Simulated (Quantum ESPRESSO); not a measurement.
## FePt (Tetraferroplatinum): parallel and opposed starts

Aim: find out which collinear order of FePt (Tetraferroplatinum) costs least.

Method: LDA; plane waves with GBRV 1.5 LDA potentials, no spin-orbit coupling, in Quantum ESPRESSO 7.5.

## 1. The structure

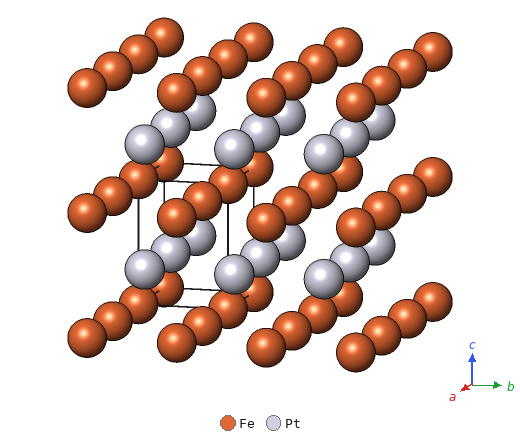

The cell as given, slightly off an axis (iron orange, platinum light grey). 3×3×2 cells are drawn. Some periodic images of atoms are drawn too.

The cell comes from the Crystallography Open Database.

## 2. Start 1: ferro +

The signs are those of the starting moments on the seeded atoms, the atoms that are given a moment.

pw.in

```
&CONTROL
  calculation = 'scf'
  prefix = 'pwscf'
  outdir = './tmp'
  pseudo_dir = './pseudo'
  disk_io = 'nowf'
/
&SYSTEM
  ibrav = 0
  nat = 2
  ntyp = 2
  ecutwfc = 40
  ecutrho = 280
  nbnd = 24
  occupations = 'smearing'
  smearing = 'fd'
  degauss = 0.00734986
  nspin = 2
  starting_magnetization(1) = 0.175
  starting_magnetization(2) = 0
/
&ELECTRONS
  conv_thr = 4d-09
  electron_maxstep = 150
  mixing_beta = 0.3
/
ATOMIC_SPECIES
Fe     55.8450 fe_lda_v1.5.uspp.F.UPF
Pt    195.0840 pt_lda_v1.4.uspp.F.UPF
CELL_PARAMETERS angstrom
   2.7235000000    0.0000000000    0.0000000000
   0.0000000000    2.7235000000    0.0000000000
   0.0000000000    0.0000000000    3.7200000000
ATOMIC_POSITIONS crystal
Fe      0.0000000000    0.0000000000    0.0000000000
Pt      0.5000000000    0.5000000000    0.5000000000
K_POINTS automatic
10 10 10 0 0 0
```

Launch:

```bash
> OMP_NUM_THREADS=1 mpirun -n 4 pw.x -nk 4 -in pw.in > pw.out
```

Log:

```text
Program PWSCF v.7.5 starts

     Message from routine setup:
     using ibrav=0 with symmetry is DISCOURAGED, use correct ibrav instead

     K-points division:     npool     =       4
     Subspace diagonalization in iterative solution of the eigenvalue problem:

     G-vector sticks info
     --------------------
     sticks:   dense  smooth     PW     G-vecs:    dense   smooth      PW
     Sum         593     341    109                14725     6385    1205

     Using Slab Decomposition

     bravais-lattice index     =            0
     lattice parameter (alat)  =       5.1467  a.u.
     unit-cell volume          =     186.2063 (a.u.)^3
     number of atoms/cell      =            2
     number of atomic types    =            2
     number of electrons       =        32.00
     number of Kohn-Sham states=           24
     kinetic-energy cutoff     =      40.0000  Ry
     charge density cutoff     =     280.0000  Ry
     scf convergence threshold =      4.0E-09
     mixing beta               =       0.3000
     number of iterations used =            8  plain     mixing
     Exchange-correlation=  SLA  PZ   NOGX NOGC
                           (   1   1   0   0   0   0   0)

     celldm(1)=   5.146669  celldm(2)=   0.000000  celldm(3)=   0.000000
     celldm(4)=   0.000000  celldm(5)=   0.000000  celldm(6)=   0.000000

     crystal axes: (cart. coord. in units of alat)
               a(1) = (   1.000000   0.000000   0.000000 )
               a(2) = (   0.000000   1.000000   0.000000 )
               a(3) = (   0.000000   0.000000   1.365889 )

     reciprocal axes: (cart. coord. in units 2 pi/alat)
               b(1) = (  1.000000  0.000000  0.000000 )
               b(2) = (  0.000000  1.000000  0.000000 )
               b(3) = (  0.000000  0.000000  0.732124 )

     PseudoPot. # 1 for Fe read from file:
     fe_lda_v1.5.uspp.F.UPF
     Pseudo is Ultrasoft + core correction, Zval = 16.0
     Generated by new atomic code, or converted to UPF format
     Using radial grid of  861 points,  6 beta functions with:
                l(1) =   0
                l(2) =   0
                l(3) =   1
                l(4) =   1
                l(5) =   2
                l(6) =   2
     Q(r) pseudized with  8 coefficients,  rinner =    1.000   1.000   1.000
                                                       1.000   1.000

     PseudoPot. # 2 for Pt read from file:
     pt_lda_v1.4.uspp.F.UPF
     Pseudo is Ultrasoft + core correction, Zval = 16.0
     Generated by new atomic code, or converted to UPF format
     Using radial grid of  985 points,  6 beta functions with:
                l(1) =   0
                l(2) =   0
                l(3) =   1
                l(4) =   1
                l(5) =   2
                l(6) =   2
     Q(r) pseudized with  8 coefficients,  rinner =    1.300   1.300   1.300
                                                       1.300   1.300

     atomic species   valence    mass     pseudopotential
     Fe               16.00    55.84500     Fe( 1.00)
     Pt               16.00   195.08400     Pt( 1.00)

     Starting magnetic structure
     atomic species   magnetization
     Fe              0.175
     Pt              0.000

     16 Sym. Ops., with inversion, found

   Cartesian axes

     site n.     atom                  positions (alat units)
         1        Fe     tau(   1) = (   0.0000000   0.0000000   0.0000000  )
         2        Pt     tau(   2) = (   0.5000000   0.5000000   0.6829447  )

     number of k points=   126  Fermi-Dirac smearing, width (Ry)=  0.0073

     Number of k-points >= 100: set verbosity='high' to print them.

     Dense  grid:    14725 G-vectors     FFT dimensions: (  27,  27,  40)

     Smooth grid:     6385 G-vectors     FFT dimensions: (  24,  24,  30)

     Check: negative core charge=   -0.000027
     Generating pointlists ...
     new r_m :   0.4055 (alat units)  2.0870 (a.u.) for type    1
     new r_m :   0.4055 (alat units)  2.0870 (a.u.) for type    2

     Initial potential from superposition of free atoms

     starting charge      30.5000, renormalised to      32.0000

     negative rho (up, down):  9.659E-02 9.666E-02
     Starting wfcs are   25 randomized atomic wfcs

     Self-consistent Calculation

     iteration #  1     ecut=    40.00 Ry     beta= 0.30
     Davidson diagonalization with overlap
     ethr =  1.00E-02,  avg # of iterations =  4.2

     negative rho (up, down):  8.945E-02 8.943E-02

     total energy              =    -458.61509464 Ry
     estimated scf accuracy    <       8.21441606 Ry

     total magnetization       =     0.72 Bohr mag/cell
     absolute magnetization    =     0.91 Bohr mag/cell

     iteration #  2     ecut=    40.00 Ry     beta= 0.30
     Davidson diagonalization with overlap
     ethr =  1.00E-02,  avg # of iterations =  2.1

     negative rho (up, down):  9.011E-02 9.007E-02

     total energy              =    -460.06970984 Ry
     estimated scf accuracy    <      14.24313036 Ry

     total magnetization       =     0.73 Bohr mag/cell
     absolute magnetization    =     0.80 Bohr mag/cell

     iteration #  3     ecut=    40.00 Ry     beta= 0.30
     Davidson diagonalization with overlap
     ethr =  1.00E-02,  avg # of iterations =  2.1

     negative rho (up, down):  8.964E-02 8.883E-02

     total energy              =    -461.08175248 Ry
     estimated scf accuracy    <       0.28111868 Ry

     total magnetization       =     2.83 Bohr mag/cell
     absolute magnetization    =     2.86 Bohr mag/cell

     [... further iterations left out ...]

     iteration # 12     ecut=    40.00 Ry     beta= 0.30
     Davidson diagonalization with overlap
     ethr =  3.06E-08,  avg # of iterations =  1.1

     negative rho (up, down):  8.918E-02 8.537E-02

     total energy              =    -461.13521883 Ry
     estimated scf accuracy    <       0.00000168 Ry

     total magnetization       =     3.28 Bohr mag/cell
     absolute magnetization    =     3.39 Bohr mag/cell

     iteration # 13     ecut=    40.00 Ry     beta= 0.30
     Davidson diagonalization with overlap
     ethr =  5.26E-09,  avg # of iterations =  1.3

     negative rho (up, down):  8.918E-02 8.537E-02

     total energy              =    -461.13521898 Ry
     estimated scf accuracy    <       0.00000004 Ry

     total magnetization       =     3.28 Bohr mag/cell
     absolute magnetization    =     3.39 Bohr mag/cell

     iteration # 14     ecut=    40.00 Ry     beta= 0.30
     Davidson diagonalization with overlap
     ethr =  1.26E-10,  avg # of iterations =  3.3

     negative rho (up, down):  8.918E-02 8.537E-02

     total energy              =    -461.13521899 Ry
     estimated scf accuracy    <          5.9E-09 Ry

     total magnetization       =     3.28 Bohr mag/cell
     absolute magnetization    =     3.39 Bohr mag/cell

     iteration # 15     ecut=    40.00 Ry     beta= 0.30
     Davidson diagonalization with overlap
     ethr =  1.84E-11,  avg # of iterations =  1.8

     negative rho (up, down):  8.918E-02 8.537E-02

     Magnetic moment per site  (integrated on atomic sphere of radius R)
     atom   1 (R=0.406)  charge= 14.7373  magn=  2.9155
     atom   2 (R=0.406)  charge= 13.7915  magn=  0.3897

     End of self-consistent calculation

     Number of k-points >= 100: set verbosity='high' to print the bands.

     the Fermi energy is    19.5680 ev

!    total energy              =    -461.13521899 Ry
     estimated scf accuracy    <          9.4E-11 Ry
     smearing contrib. (-TS)   =      -0.00352577 Ry
     internal energy E=F+TS    =    -461.13169322 Ry

     The total energy is F=E-TS. E is the sum of the following terms:
     one-electron contribution =    -144.52079468 Ry
     hartree contribution      =      95.29152708 Ry
     xc contribution           =     -85.62901440 Ry
     ewald contribution        =    -326.27341122 Ry

     total magnetization       =     3.28 Bohr mag/cell
     absolute magnetization    =     3.39 Bohr mag/cell

     convergence has been achieved in  15 iterations

=------------------------------------------------------------------------------=
   JOB DONE.
=------------------------------------------------------------------------------=
```

The job ended after 18 s (4 MPI ranks of Intel Xeon Platinum 8488C (Sapphire Rapids), shared host; peak memory 0.36 GiB; 72 s of CPU time).

Spin moment in the atom's sphere by atom:

| atom | spin moment in the atom's sphere (μB) |
| --- | --- |
| Fe1 | 2.92 |
| Pt2 | 0.39 |

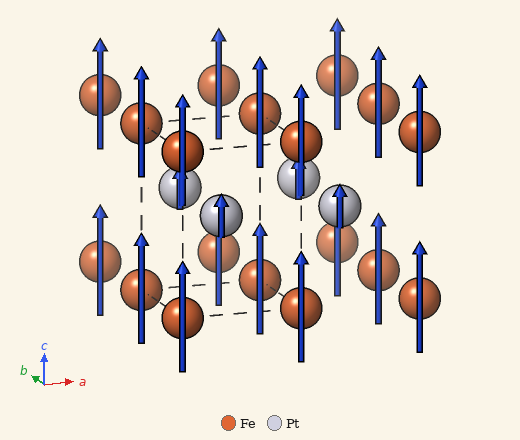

Spin moment in the atom's sphere as arrows, the longest 2.92 μB. Up and down stand for the sign. Arrows give size and sign along the axis of quantisation, drawn up and down the page. Each arrow also spans its atom, so small moments look longer than they are. 2×2×1 cells are drawn. Some periodic images of atoms are drawn too.

This step gave:

```
smearing term TS       : 0.04797 eV
magnetization          : 3.281 μB
absolute magnetization : 3.389 μB
final state            : ferromagnetic
```

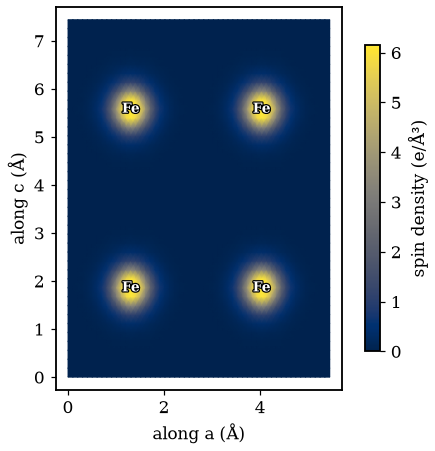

Spin density in the ac plane at fractional y = 0.000, with atoms of Fe within 0.2 Å of it. The map starts off the cell's origin, so that atoms lie inside it.

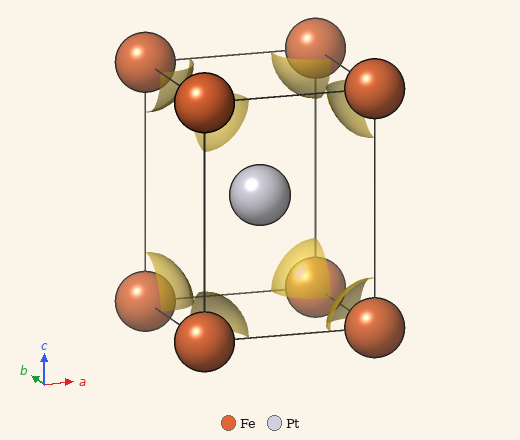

Surface of spin density = 0.35 e/Å³, which holds about 70 % of the integral of its size.

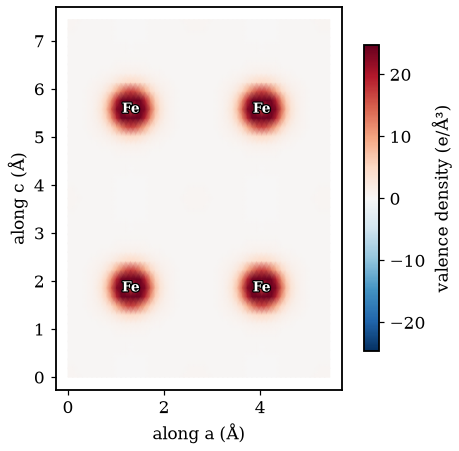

Valence density in the ac plane at fractional y = 0.000, with atoms of Fe within 0.2 Å of it. It is the smooth field of the valence electrons, not physical close to the nuclei. The map starts off the cell's origin, so that atoms lie inside it.

## 3. Run 2 (antiferro q=(0,1/2,0) +−)

This order needs a doubled cell of 4 atoms. The wavevector q is in fractions of the reciprocal vectors of the crystal's primitive cell, as the cells of these inputs are built from it; moments change sign between cells as cos(2π q·R).

pw.in

```
&CONTROL
  calculation = 'scf'
  prefix = 'pwscf'
  outdir = './tmp'
  pseudo_dir = './pseudo'
  disk_io = 'nowf'
/
&SYSTEM
  ibrav = 0
  nat = 4
  ntyp = 3
  ecutwfc = 40
  ecutrho = 280
  nbnd = 42
  occupations = 'smearing'
  smearing = 'fd'
  degauss = 0.00734986
  nspin = 2
  starting_magnetization(1) = 0.175
  starting_magnetization(2) = -0.175
  starting_magnetization(3) = 0
/
&ELECTRONS
  conv_thr = 8d-09
  electron_maxstep = 150
  mixing_beta = 0.3
/
ATOMIC_SPECIES
Fe1    55.8450 fe_lda_v1.5.uspp.F.UPF
Fe2    55.8450 fe_lda_v1.5.uspp.F.UPF
Pt    195.0840 pt_lda_v1.4.uspp.F.UPF
CELL_PARAMETERS angstrom
   2.7235000000    0.0000000000    0.0000000000
   0.0000000000    5.4470000000    0.0000000000
   0.0000000000    0.0000000000    3.7200000000
ATOMIC_POSITIONS crystal
Fe1     0.0000000000    0.0000000000    0.0000000000
Fe2     0.0000000000    0.5000000000    0.0000000000
Pt      0.5000000000    0.2500000000    0.5000000000
Pt      0.5000000000    0.7500000000    0.5000000000
K_POINTS automatic
10 5 10 0 0 0
```

Log:

```text
[banner, memory and clock lines left out]
Program PWSCF v.7.5 starts

     Message from routine setup:
     using ibrav=0 with symmetry is DISCOURAGED, use correct ibrav instead

     bravais-lattice index     =            0
     lattice parameter (alat)  =       5.1467  a.u.
     unit-cell volume          =     372.4125 (a.u.)^3
     number of atoms/cell      =            4
     number of atomic types    =            3
     number of electrons       =        64.00
     number of Kohn-Sham states=           42
     kinetic-energy cutoff     =      40.0000  Ry
     charge density cutoff     =     280.0000  Ry
     scf convergence threshold =      8.0E-09
     mixing beta               =       0.3000
     number of iterations used =            8  plain     mixing
     Exchange-correlation=  SLA  PZ   NOGX NOGC
                           (   1   1   0   0   0   0   0)

     celldm(1)=   5.146669  celldm(2)=   0.000000  celldm(3)=   0.000000
     celldm(4)=   0.000000  celldm(5)=   0.000000  celldm(6)=   0.000000

     crystal axes: (cart. coord. in units of alat)
               a(1) = (   1.000000   0.000000   0.000000 )
               a(2) = (   0.000000   2.000000   0.000000 )
               a(3) = (   0.000000   0.000000   1.365889 )

     reciprocal axes: (cart. coord. in units 2 pi/alat)
               b(1) = (  1.000000  0.000000  0.000000 )
               b(2) = (  0.000000  0.500000  0.000000 )
               b(3) = (  0.000000  0.000000  0.732124 )

     PseudoPot. # 1 for Fe read from file:
     fe_lda_v1.5.uspp.F.UPF
     Pseudo is Ultrasoft + core correction, Zval = 16.0

     PseudoPot. # 2 for Fe read from file:
     fe_lda_v1.5.uspp.F.UPF
     Pseudo is Ultrasoft + core correction, Zval = 16.0

     PseudoPot. # 3 for Pt read from file:
     pt_lda_v1.4.uspp.F.UPF
     Pseudo is Ultrasoft + core correction, Zval = 16.0

     atomic species   valence    mass     pseudopotential
     Fe1              16.00    55.84500     Fe( 1.00)
     Fe2              16.00    55.84500     Fe( 1.00)
     Pt               16.00   195.08400     Pt( 1.00)

     Starting magnetic structure
     atomic species   magnetization
     Fe1             0.175
     Fe2            -0.175
     Pt              0.000

      8 Sym. Ops., with inversion, found

   Cartesian axes

     site n.     atom                  positions (alat units)
         1        Fe1    tau(   1) = (   0.0000000   0.0000000   0.0000000  )
         2        Fe2    tau(   2) = (   0.0000000   1.0000000   0.0000000  )
         3        Pt     tau(   3) = (   0.5000000   0.5000000   0.6829447  )
         4        Pt     tau(   4) = (   0.5000000   1.5000000   0.6829447  )

     number of k points=   108  Fermi-Dirac smearing, width (Ry)=  0.0073

     Number of k-points >= 100: set verbosity='high' to print them.

     Dense  grid:    29465 G-vectors     FFT dimensions: (  27,  60,  40)

     Smooth grid:    12725 G-vectors     FFT dimensions: (  24,  45,  30)

     Check: negative core charge=   -0.000028
     Generating pointlists ...
     new r_m :   0.4055 (alat units)  2.0870 (a.u.) for type    1
     new r_m :   0.4055 (alat units)  2.0870 (a.u.) for type    2
     new r_m :   0.4055 (alat units)  2.0870 (a.u.) for type    3

     Initial potential from superposition of free atoms

     starting charge      61.0000, renormalised to      64.0000

     negative rho (up, down):  1.919E-01 1.919E-01
     Starting wfcs are   50 randomized atomic wfcs

     Self-consistent Calculation

     iteration #  1     ecut=    40.00 Ry     beta= 0.30
     Davidson diagonalization with overlap
     ethr =  1.00E-02,  avg # of iterations =  2.3

     negative rho (up, down):  1.771E-01 1.771E-01

     total energy              =    -916.99470473 Ry
     estimated scf accuracy    <      16.89793041 Ry

     total magnetization       =     0.00 Bohr mag/cell
     absolute magnetization    =     1.78 Bohr mag/cell

     iteration #  2     ecut=    40.00 Ry     beta= 0.30
     Davidson diagonalization with overlap
     ethr =  1.00E-02,  avg # of iterations =  2.9

     negative rho (up, down):  1.782E-01 1.782E-01

     total energy              =    -920.26866594 Ry
     estimated scf accuracy    <      29.14262061 Ry

     total magnetization       =     0.00 Bohr mag/cell
     absolute magnetization    =     1.93 Bohr mag/cell

     [... further iterations left out ...]

     iteration # 16     ecut=    40.00 Ry     beta= 0.30
     Davidson diagonalization with overlap
     ethr =  3.18E-11,  avg # of iterations =  2.1

     negative rho (up, down):  1.719E-01 1.719E-01

     total energy              =    -922.27017191 Ry
     estimated scf accuracy    <       0.00000001 Ry

     total magnetization       =     0.00 Bohr mag/cell
     absolute magnetization    =     5.99 Bohr mag/cell

     iteration # 17     ecut=    40.00 Ry     beta= 0.30
     Davidson diagonalization with overlap
     ethr =  2.14E-11,  avg # of iterations =  1.1

     negative rho (up, down):  1.719E-01 1.719E-01

     Magnetic moment per site  (integrated on atomic sphere of radius R)
     atom   1 (R=0.406)  charge= 14.7404  magn=  2.8341
     atom   2 (R=0.406)  charge= 14.7403  magn= -2.8341
     atom   3 (R=0.406)  charge= 13.7808  magn=  0.0000
     atom   4 (R=0.406)  charge= 13.7808  magn=  0.0000

     End of self-consistent calculation

     Number of k-points >= 100: set verbosity='high' to print the bands.

     the Fermi energy is    19.7484 ev

!    total energy              =    -922.27017191 Ry
     estimated scf accuracy    <          1.7E-09 Ry
     smearing contrib. (-TS)   =      -0.00957253 Ry
     internal energy E=F+TS    =    -922.26059937 Ry

     The total energy is F=E-TS. E is the sum of the following terms:
     one-electron contribution =    -288.91110663 Ry
     hartree contribution      =     190.39545774 Ry
     xc contribution           =    -171.19812804 Ry
     ewald contribution        =    -652.54682244 Ry

     total magnetization       =    -0.00 Bohr mag/cell
     absolute magnetization    =     5.99 Bohr mag/cell

     convergence has been achieved in  17 iterations
```

Wall time 68 s (4 MPI ranks); peak memory 0.6 GiB.

Spin moment in the atom's sphere by atom:

| atom | spin moment in the atom's sphere (μB) |
| --- | --- |
| Fe1 | 2.83 |
| Fe2 | -2.83 |
| Pt3 | 0.00 |
| Pt4 | 0.00 |

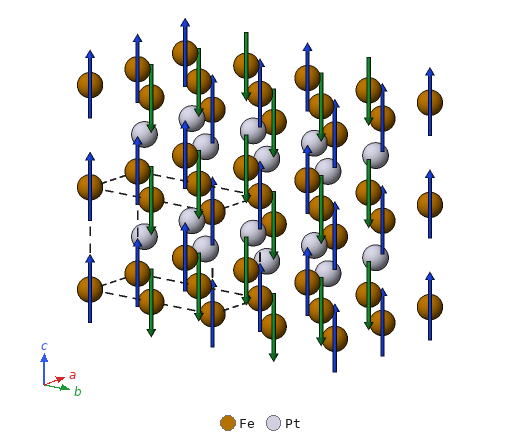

Spin moment in the atom's sphere as arrows, the longest 2.83 μB. Up and down stand for the sign. Arrows give size and sign along the axis of quantisation, drawn up and down the page. The two directions have two colours. 2×2×2 cells are drawn. Some periodic images of atoms are drawn too.

Read from the output:

| Item | Value |
| --- | --- |
| smearing term TS | 0.1302 eV |
| magnetization | 0 μB |
| absolute magnetization | 5.994 μB |
| final state | antiferromagnetic |

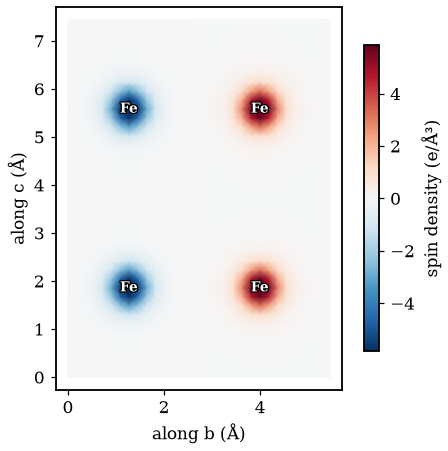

Spin density in the bc plane at fractional x = 0.000, with atoms of Fe within 0.2 Å of it. The map starts off the cell's origin, so that atoms lie inside it.

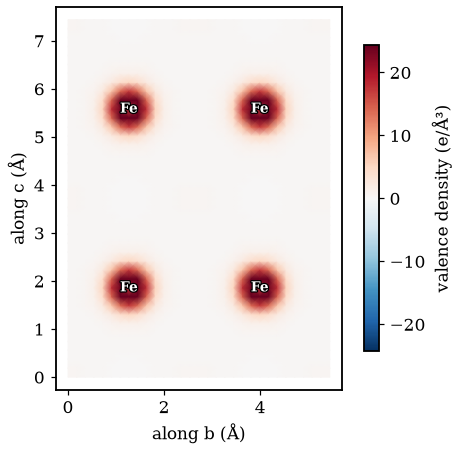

Valence density in the bc plane at fractional x = 0.000, with atoms of Fe within 0.2 Å of it. It is the smooth field of the valence electrons, not physical close to the nuclei. The map starts off the cell's origin, so that atoms lie inside it.

(Continued in part 2 of 2.)

[Logs and program files are shortened in this print: banners, set-up blocks, solver, clock and traceback lines can be left out without a mark of their own.]

[Logs are printed without paths, hosts, clocks, repeated set-up lines and the standing remarks that a program may print on its own settings, such as how far it seeks lower states.]

[Hosts, paths, dates, database ids (printed as entryN), source tags and the programs' standing remarks are cut or masked in the printed files.]

[Where a cell is said to come from a database of computed structures, the database is the Materials Project.]
